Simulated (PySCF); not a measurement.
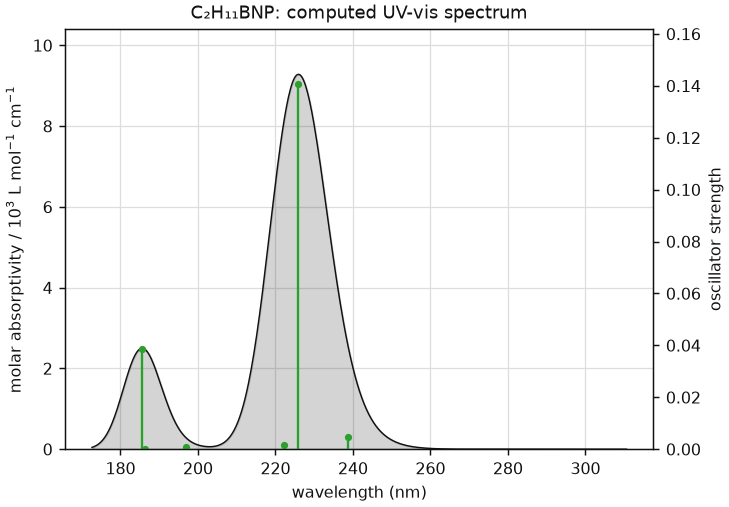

Computed absorption of C₂H₁₁BNP, SMILES CN(C)[BH2-][PH3+]. Vertical TDDFT excitations, PBE0/def2-SVPD with PySCF 2.14.0, at a GFN2-xTB geometry (no frequency check), gas phase. The lowest 6 singlet states are shown; each is broadened by a Gaussian of 1/e half-width 0.25 eV. Sticks give oscillator strengths (right axis).

Where is the lowest singlet, and is it bright?

S1 lies at 5.19 eV (239 nm) with f = 0.005, mainly HOMO → LUMO (99 %); it is dark or nearly so.

Does any vertical transition fall in the visible?

No singlet lies below 3.1 eV (beyond 400 nm), so at this level no vertical transition falls in the visible.

Caveats: states above the negative HOMO energy depend on the basis; the tight-binding geometry is rougher than a DFT one and adds to the error; one conformer of a flexible molecule; core orbitals are frozen in the response.

Time and hardware: the TDDFT PBE0/def2-SVPD run behind this (16 atoms in its input) needed 18 s of wall time on one thread of Intel Xeon 6975P-C, with a peak memory of 0.78 GiB. The host was shared, so the time is rough.
